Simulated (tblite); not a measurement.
Run report: C7H14Se, geometry relaxation

C7H14Se, computed with GFN2-xTB geometry optimisation, gas phase (tblite 0.8.0).

It belongs to a series of runs on one base structure; here: constitutional isomer.

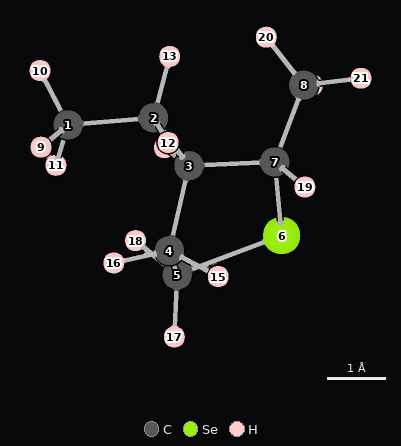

Fig. 1: The input geometry (ball-and-stick view, seen at a tilt; atoms are numbered from 1 in the order of the input). Bond lengths as drawn: C–C 1.48 to 1.54 Å, C–H 1.08 to 1.12 Å and C–Se 1.97 Å.

## Input
```
{"job": {"kind": "relax", "xc": "GFN2-xTB", "basis": "xTB"}, "charge": 0, "multiplicity": 1}
C     -1.997500    -1.366200    -0.078700
C     -0.568500    -1.260600    -0.544900
C      0.007500    -0.005500    -0.011000
C     -0.718400     1.254100    -0.492500
C     -0.408900     2.198900     0.687600
Se     1.546900     1.974100     0.631100
C      1.472900     0.237400    -0.288200
C      2.378400    -0.753600     0.378800
H     -2.726500    -1.424100    -0.913300
H     -2.158800    -2.209900     0.635000
H     -2.218100    -0.454100     0.518600
H     -0.631000    -1.177100    -1.650600
H     -0.015400    -2.174400    -0.232300
H     -0.124500    -0.011600     1.102000
H     -0.133700     1.615300    -1.372500
H     -1.777900     1.132900    -0.675200
H     -0.709900     3.234400     0.482800
H     -0.841300     1.721800     1.567700
H      1.695100     0.425700    -1.338000
H      1.909600    -1.753300     0.519800
H      3.271800    -0.854000    -0.266000
H      2.737700    -0.330900     1.339100
```

The first line tells a small driver script what to run in tblite; the rest is the geometry in Å.

Run as:
```bash
OMP_NUM_THREADS=1 python <driver script> task.json out
```

## Log
```
step      E/eV     max force
  0    -687.64493    1.947
  1    -687.89393    1.452
  2    -688.03631    0.700
  3    -688.11881    0.568
  4    -688.17600    0.458
  5    -688.21089    0.437
  6    -688.24019    0.361
  7    -688.26488    0.336
  8    -688.28754    0.325
  9    -688.30929    0.310
 10    -688.33055    0.305
 11    -688.35141    0.340
 12    -688.37239    0.427
 13    -688.39385    0.355
 14    -688.41505    0.341
 15    -688.43505    0.328
 16    -688.45515    0.325
 17    -688.47796    0.380
 18    -688.50448    0.425
 19    -688.53237    0.476
 20    -688.55700    0.329
 21    -688.57706    0.308
 22    -688.59505    0.296
 23    -688.61098    0.292
 24    -688.62176    0.229
 25    -688.62785    0.174
 26    -688.63204    0.185
 27    -688.63604    0.173
 28    -688.64014    0.141
 29    -688.64504    0.154
 30    -688.64843    0.159
 31    -688.65371    0.162
 32    -688.65807    0.141
 33    -688.66153    0.116
 34    -688.66405    0.106
 35    -688.66680    0.119
 36    -688.66995    0.134
 37    -688.67310    0.104
 38    -688.67563    0.096
 39    -688.67763    0.095
 40    -688.67973    0.117
 41    -688.68258    0.135
 42    -688.68649    0.149
 43    -688.69090    0.167
 44    -688.69482    0.136
 45    -688.69824    0.117
 46    -688.70137    0.130
 47    -688.70406    0.126
 48    -688.70607    0.104
 49    -688.70816    0.113
 50    -688.71035    0.107
 51    -688.71318    0.139
 52    -688.71630    0.146
 53    -688.71978    0.139
 54    -688.72230    0.139
 55    -688.72466    0.121
 56    -688.72739    0.132
 57    -688.73007    0.134
 58    -688.73208    0.126
 59    -688.73471    0.121
 60    -688.73778    0.117
 61    -688.74054    0.111
 62    -688.74390    0.114
 63    -688.74649    0.110
 64    -688.74880    0.100
 65    -688.75131    0.137
 66    -688.75408    0.141
 67    -688.75766    0.125
 68    -688.76157    0.105
 69    -688.76363    0.098
 70    -688.76629    0.100
 71    -688.76819    0.105
 72    -688.77013    0.092
 73    -688.77209    0.097
 74    -688.77383    0.086
 75    -688.77554    0.073
 76    -688.77696    0.081
 77    -688.77872    0.095
 78    -688.78071    0.101
 79    -688.78309    0.111
 80    -688.78539    0.116
 81    -688.78790    0.122
 82    -688.79045    0.121
 83    -688.79233    0.108
 84    -688.79320    0.148
 85    -688.79472    0.094
 86    -688.79610    0.070
 87    -688.79741    0.088
 88    -688.79842    0.070
 89    -688.79896    0.038
 90    -688.79928    0.034
 91    -688.79953    0.027
 92    -688.79972    0.025
 93    -688.79985    0.019
 94    -688.79997    0.020
 95    -688.80007    0.020
 96    -688.80016    0.021
 97    -688.80024    0.017
 98    -688.80033    0.016
 99    -688.80041    0.016
100    -688.80047    0.013
101    -688.80052    0.014
102    -688.80058    0.016
103    -688.80065    0.018
104    -688.80075    0.019
105    -688.80084    0.017
106    -688.80093    0.021
107    -688.80105    0.022
108    -688.80121    0.029
109    -688.80144    0.036
110    -688.80169    0.043
111    -688.80192    0.045
112    -688.80212    0.040
113    -688.80232    0.030
114    -688.80255    0.039
115    -688.80283    0.053
116    -688.80306    0.046
117    -688.80327    0.030
118    -688.80342    0.029
119    -688.80362    0.035
120    -688.80376    0.036
121    -688.80393    0.026
122    -688.80404    0.025
123    -688.80418    0.029
124    -688.80434    0.043
125    -688.80455    0.040
126    -688.80472    0.022
127    -688.80483    0.023
128    -688.80493    0.032
129    -688.80508    0.041
130    -688.80532    0.032
131    -688.80547    0.028
132    -688.80560    0.024
133    -688.80569    0.019
134    -688.80578    0.015
135    -688.80585    0.015
136    -688.80589    0.009
```

## Trajectory as extended XYZ (Å, eV, eV/Å), 5 of the 137 frames kept, from step=0 to step=136
```
22
Properties=species:S:1:pos:R:3:forces:R:3 step=0 energy=-687.64493
C    -1.9975   -1.3662   -0.0787   -1.4440  -0.0720   1.2210
C    -0.5685   -1.2606   -0.5449   -0.3510  -1.2230  -1.3580
C     0.0075   -0.0055   -0.0110   -0.2260   0.0920   0.4730
C    -0.7184    1.2541   -0.4925    0.9450   0.4830   0.3050
C    -0.4089    2.1989    0.6876   -0.2190  -0.3060  -1.4360
Se    1.5469    1.9741    0.6311    0.9440   1.5160   0.7750
C     1.4729    0.2374   -0.2882   -0.6910   0.3210   0.5580
C     2.3784   -0.7536    0.3788    1.2310  -0.4180  -0.0370
H    -2.7265   -1.4241   -0.9133    0.4540  -0.1090   0.6760
H    -2.1588   -2.2099    0.6350    0.0410   0.4560  -0.7740
H    -2.2181   -0.4541    0.5186   -0.3110  -0.6960  -0.3880
H    -0.6310   -1.1771   -1.6506    0.5970  -0.3550   0.4070
H    -0.0154   -2.1744   -0.2323   -0.1440   0.6710  -0.4550
H    -0.1245   -0.0116    1.1020    0.2600  -0.4690  -0.5650
H    -0.1337    1.6153   -1.3725   -1.0450  -0.0980   0.1840
H    -1.7779    1.1329   -0.6752   -0.0050   0.1140  -0.2320
H    -0.7099    3.2344    0.4828    0.1580  -0.2880   0.4260
H    -0.8413    1.7218    1.5677    0.0380   0.7470   0.2790
H     1.6951    0.4257   -1.3380   -0.0410  -0.2930  -0.1210
H     1.9096   -1.7533    0.5198    0.4030   0.8250  -0.0410
H     3.2718   -0.8540   -0.2660   -0.2870  -0.2930   0.4510
H     2.7377   -0.3309    1.3391   -0.3060  -0.6080  -0.3470
22
Properties=species:S:1:pos:R:3:forces:R:3 step=34 energy=-688.66405
C    -2.0315   -1.6240   -0.1935    0.0570  -0.0140   0.0000
C    -0.6320   -1.1805   -0.6374    0.0100   0.0100   0.0270
C    -0.0827    0.0038    0.1648   -0.0140   0.0030  -0.0430
C    -0.7901    1.3030   -0.2222   -0.0590  -0.0180  -0.0510
C    -0.1379    2.4673    0.4997   -0.0580  -0.0230  -0.0240
Se    1.7955    2.0830    0.4793    0.0930   0.0240   0.0020
C     1.3983    0.2247   -0.1486   -0.0030  -0.0120  -0.0240
C     2.3680   -0.7701    0.4652   -0.0440  -0.0040  -0.0070
H    -2.6839   -1.7731   -1.0506    0.0130   0.0080   0.0340
H    -1.9728   -2.5639    0.3474   -0.0680   0.0070   0.0810
H    -2.4882   -0.8835    0.4578   -0.0320  -0.0300  -0.0220
H    -0.6523   -0.8997   -1.6932    0.0500  -0.0140   0.0210
H     0.0578   -2.0183   -0.5292   -0.0240  -0.0310  -0.0960
H    -0.2046   -0.1895    1.2366    0.0020   0.0360  -0.0210
H    -0.6759    1.4361   -1.3009   -0.0010   0.0310  -0.0290
H    -1.8589    1.2697   -0.0084    0.0000  -0.0050   0.0740
H    -0.3063    3.4133   -0.0150   -0.0260   0.0240   0.0850
H    -0.4690    2.5474    1.5380    0.0600  -0.0090  -0.0470
H     1.5154    0.2430   -1.2380    0.0760   0.0020   0.0020
H     2.0077   -1.7871    0.3283   -0.0050  -0.0400  -0.0190
H     3.3423   -0.6919   -0.0122    0.0220   0.0550   0.0410
H     2.4907   -0.5903    1.5312   -0.0490   0.0020   0.0140
22
Properties=species:S:1:pos:R:3:forces:R:3 step=68 energy=-688.76157
C    -2.0157   -1.6270   -0.1563   -0.0630  -0.0270   0.0140
C    -0.6835   -1.1567   -0.7345   -0.0570   0.0350   0.0000
C    -0.0857    0.0003    0.0765    0.0180  -0.0080   0.0070
C    -0.7849    1.3266   -0.2248   -0.0180   0.0020  -0.0290
C    -0.0698    2.4185    0.5454   -0.0390   0.0090  -0.0120
Se    1.8390    2.0982    0.2013    0.0600   0.0180   0.0500
C     1.4011    0.1910   -0.2293    0.0570  -0.0720  -0.0510
C     2.3304   -0.7403    0.5284    0.0380  -0.0220   0.0480
H    -2.5777   -2.1982   -0.8915    0.0690  -0.0710  -0.0100
H    -1.8628   -2.2562    0.7181    0.0090   0.0630   0.0150
H    -2.6305   -0.7772    0.1318    0.0080  -0.0310   0.0120
H    -0.8435   -0.8218   -1.7609    0.0540   0.0490  -0.0440
H     0.0152   -1.9967   -0.7727   -0.0370   0.0560   0.0630
H    -0.1956   -0.2144    1.1445   -0.0040  -0.0390   0.0310
H    -0.7092    1.5266   -1.2963   -0.0030   0.0230  -0.0270
H    -1.8428    1.3039    0.0384   -0.0080  -0.0180   0.0520
H    -0.3255    3.4190    0.2003   -0.0170   0.0150   0.0300
H    -0.2408    2.3442    1.6222   -0.0140   0.0070  -0.0500
H     1.5675    0.0894   -1.3054    0.0440   0.0150  -0.0630
H     2.2205   -1.7696    0.1856   -0.0340   0.0570   0.0160
H     3.3692   -0.4388    0.3830   -0.0750  -0.0510  -0.0320
H     2.1147   -0.7015    1.5954    0.0120  -0.0090  -0.0220
22
Properties=species:S:1:pos:R:3:forces:R:3 step=102 energy=-688.80058
C    -1.9924   -1.6394   -0.1644   -0.0020  -0.0010   0.0010
C    -0.6769   -1.1330   -0.7445    0.0030  -0.0020   0.0100
C    -0.0864    0.0216    0.0712   -0.0010   0.0050   0.0020
C    -0.7879    1.3491   -0.2151    0.0000   0.0060   0.0010
C    -0.0727    2.4322    0.5681   -0.0020   0.0050   0.0070
Se    1.8507    2.0867    0.3005    0.0040   0.0040  -0.0020
C     1.4032    0.2059   -0.2283   -0.0080  -0.0110  -0.0090
C     2.3006   -0.7786    0.4981   -0.0040   0.0040  -0.0090
H    -2.3792   -2.4587   -0.7659   -0.0010   0.0020   0.0000
H    -1.8428   -2.0012    0.8507   -0.0130  -0.0020  -0.0020
H    -2.7408   -0.8513   -0.1410   -0.0010   0.0010  -0.0120
H    -0.8305   -0.8031   -1.7749    0.0070  -0.0040   0.0090
H     0.0336   -1.9618   -0.7675   -0.0010   0.0000   0.0050
H    -0.1936   -0.2053    1.1384   -0.0030  -0.0020  -0.0030
H    -0.7266    1.5632   -1.2850    0.0030   0.0030   0.0000
H    -1.8409    1.3148    0.0680   -0.0010  -0.0090   0.0050
H    -0.3025    3.4384    0.2212   -0.0030   0.0030  -0.0060
H    -0.2803    2.3614    1.6371   -0.0030   0.0040   0.0100
H     1.5780    0.1528   -1.3078    0.0030  -0.0050  -0.0090
H     2.0501   -1.8011    0.2198    0.0080  -0.0020  -0.0060
H     3.3436   -0.5992    0.2455    0.0130   0.0000   0.0040
H     2.1835   -0.6740    1.5750    0.0040  -0.0020   0.0040
22
Properties=species:S:1:pos:R:3:forces:R:3 step=136 energy=-688.80589
C    -2.0462   -1.5758   -0.2116   -0.0020  -0.0020  -0.0010
C    -0.6519   -1.1752   -0.6813   -0.0030   0.0020   0.0000
C    -0.0710    0.0013    0.1080   -0.0030   0.0000   0.0010
C    -0.8000    1.3144   -0.1766    0.0030   0.0020   0.0040
C    -0.0911    2.4177    0.5856    0.0030   0.0010  -0.0020
Se    1.8361    2.0912    0.3150   -0.0060   0.0020  -0.0030
C     1.4058    0.2117   -0.2336    0.0010  -0.0040   0.0010
C     2.3482   -0.7663    0.4421    0.0050  -0.0060   0.0030
H    -2.3866   -2.4539   -0.7561    0.0060   0.0060   0.0020
H    -2.0365   -1.8152    0.8497   -0.0010   0.0030  -0.0010
H    -2.7637   -0.7765   -0.3786    0.0070  -0.0060  -0.0010
H    -0.6836   -0.9131   -1.7416   -0.0050  -0.0010   0.0000
H     0.0106   -2.0365   -0.5739   -0.0020   0.0000   0.0000
H    -0.1495   -0.2153    1.1799   -0.0070  -0.0030  -0.0010
H    -0.7614    1.5197   -1.2494   -0.0070   0.0000   0.0050
H    -1.8459    1.2640    0.1288    0.0030   0.0080  -0.0010
H    -0.3348    3.4151    0.2228   -0.0020   0.0000  -0.0020
H    -0.2924    2.3637    1.6570   -0.0010  -0.0030  -0.0020
H     1.5461    0.1811   -1.3194    0.0040   0.0000   0.0010
H     2.1390   -1.7849    0.1197    0.0010  -0.0020  -0.0050
H     3.3811   -0.5333    0.1890   -0.0030   0.0000   0.0060
H     2.2376   -0.7144    1.5237    0.0080   0.0040  -0.0020
```

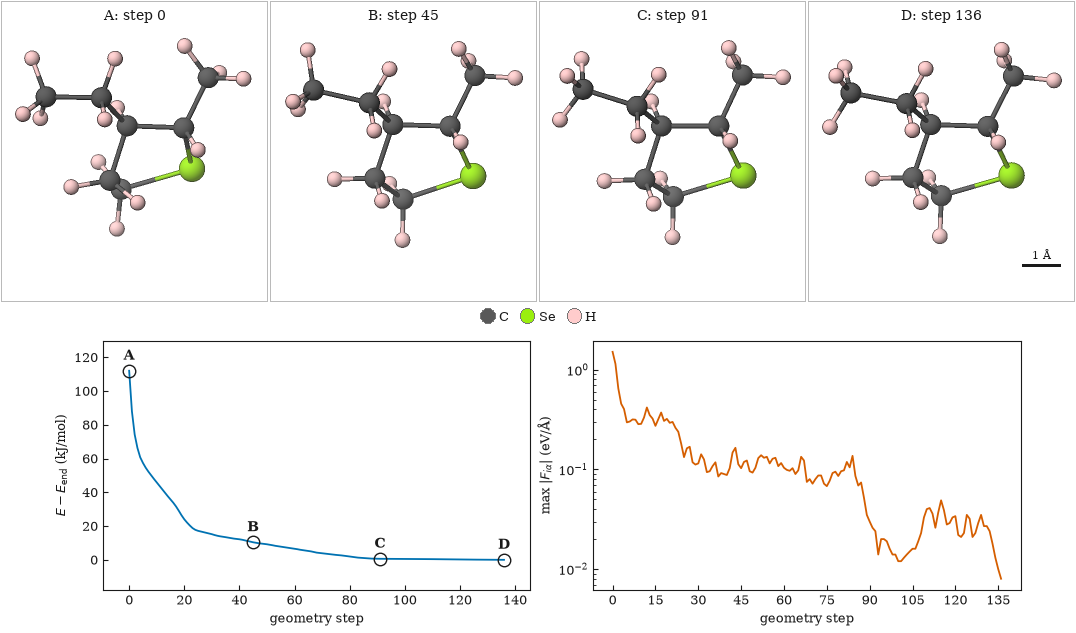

Fig. 2: Frames of the relaxation (ball-and-stick view, seen at a tilt) above the curves, on which the letters mark them (steps are counted from 0).

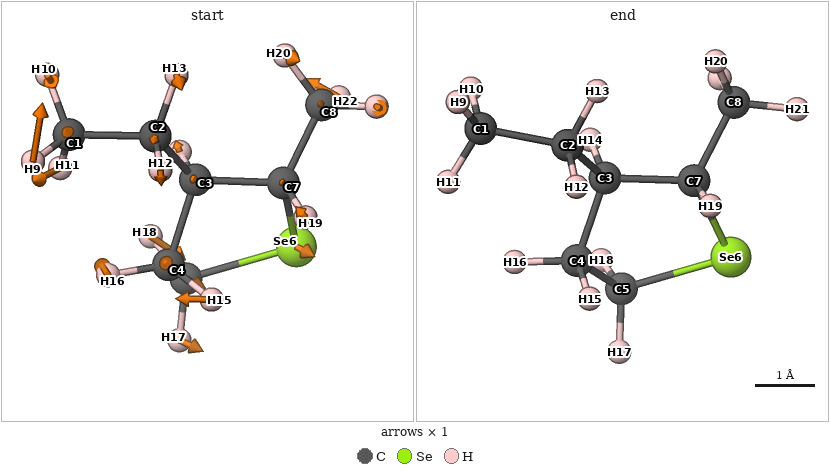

Fig. 3: Before (left) and after (right) the relaxation, at one scale (ball-and-stick view, seen at a tilt). The orange arrows give the displacements, at true length. H11 moves most after the best rigid fit: 1.12 Å. By element the largest moves are H 1.12 Å, Se 0.43 Å, C 0.39 Å. Distances before and after: C2–C3 1.481 → 1.531 Å, Se6–C7 1.966 → 2.005 Å, C1–H10 1.117 → 1.088 Å, C4–C5 1.543 → 1.517 Å. Among the angles that change: C3–C7–Se6 95.3° → 106.0°, C4–C5–Se6 96.2° → 105.5°, C3–C4–C5 99.7° → 108.0°. The energy falls by 112.0 kJ/mol in 136 geometry steps. Largest force component: 1.5 eV/Å at the start, 0.008 eV/Å at the end. (Atoms are counted from 1 in the order of the input.)

## Summary

```json
{"quantity": "outcome", "value": "converged"}
{"quantity": "total energy", "value": "−688.8059 eV"}
{"quantity": "hardware", "value": "1 CPU thread, shared host"}
{"quantity": "wall time", "value": "1.7 s"}
{"quantity": "peak memory", "value": "0.18 GiB"}
```

Hardware: one thread of Arm Neoverse N1. The machine was shared with other jobs.
